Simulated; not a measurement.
# CH7B2N: what the fields show

```xyz
11

C    -0.8476    1.6187    0.0987
B    -0.2920    0.2634    0.6695
B     0.6857   -0.8188   -0.1797
N     0.2670   -1.9297   -0.9159
H    -1.8488    1.8727    0.4875
H    -0.8362    1.7295   -0.9966
H    -0.1761    2.4011    0.5131
H    -0.5083    0.0603    1.8515
H     1.8893   -0.6206   -0.1557
H     0.9084   -2.5485   -1.3994
H    -0.7012   -2.2131   -1.0163
```

All numbers below come from an electronic-structure code, RKS B3LYP-D4/def2-SVP.

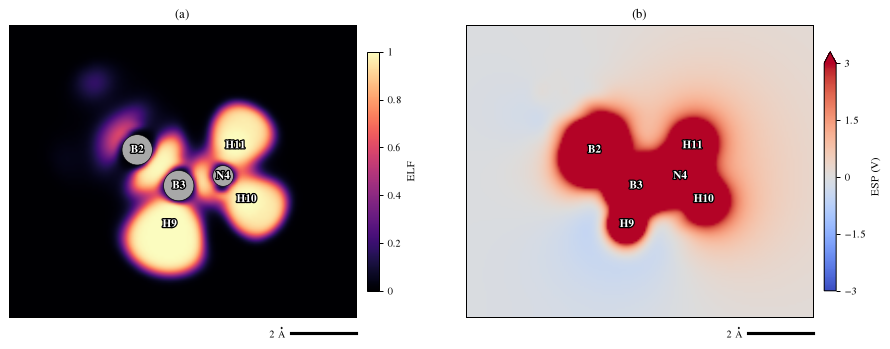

Figure 1. (a) ELF; (b) molecular electrostatic potential on the plane of atoms H10, N4 and H11. Grey discs cover the atomic cores in the ELF map.

Q: Describe what can be read from this map.

A:
- The plane passes through B, N and H nuclei.
- B–N (1.40 Å): the ELF peaks at about 0.95 between the atoms, as expected for a polar covalent bond.
- B–B (1.69 Å): the ELF peaks at about 1 between the atoms; a shared electron pair.
- N–H (1.01 Å): the ELF climbs to about 1 towards the hydrogen, as it does in any bond to H: an ordinary covalent bond to hydrogen.
- B–H (1.22 Å): the ELF climbs to about 1 towards the hydrogen; a covalent bond by its length.
- In this plane, outside the dense part of the molecule, the potential is most negative (−0.5 V) near H9.

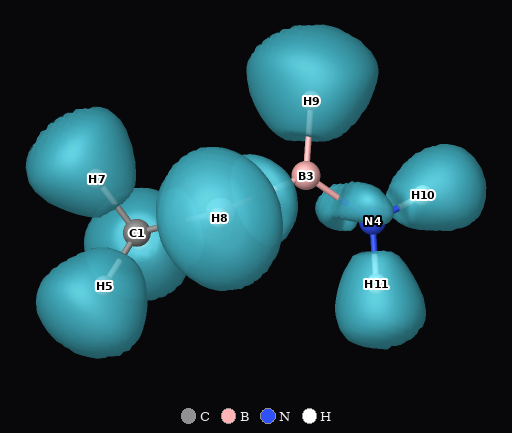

Figure 2. Isosurface of the ELF at 0.85 (cyan), seen at a tilt. Core shells and regions of very low density are left out.

Q: What do the ELF domains correspond to?

A: The ELF exceeds this value in one region between bonded B–B atoms (shared pairs), one region between bonded B–C atoms (shared pairs), one region between bonded B–N atoms (shared pairs) and seven regions around hydrogen nuclei. Profiles from the grid: C–B (1.57 Å): the ELF peaks at about 1 between the atoms, as expected for localised, covalent bonding.

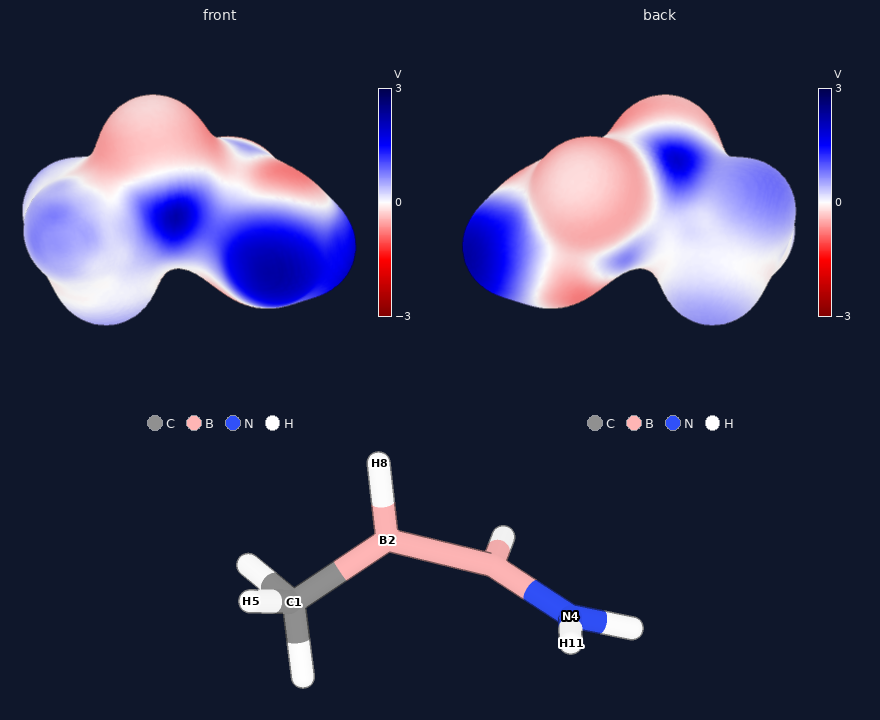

Figure 3. The molecular electrostatic potential painted on the density surface at 0.004 e/bohr³, seen from the front and from behind; red is negative and blue positive. The bare structure is drawn below in the same view.

Q: Describe the electrostatic potential map.

A: The most negative region (about −0.7 V) lies over N4, the most positive (about +2.2 V) over B2, H10 and H11.

Timing: the B3LYP-D4/def2-SVP relaxation behind this (11 atoms in its input) needed 68 s of wall time on one thread of Arm Neoverse V1. Command: `dft run input.yaml --threads 1 --pin off --max-ram 2048MiB --backend cpu --events-out ev --progress --plain --runs-dir out`. The host was shared, so the time is rough. The program was a development build.
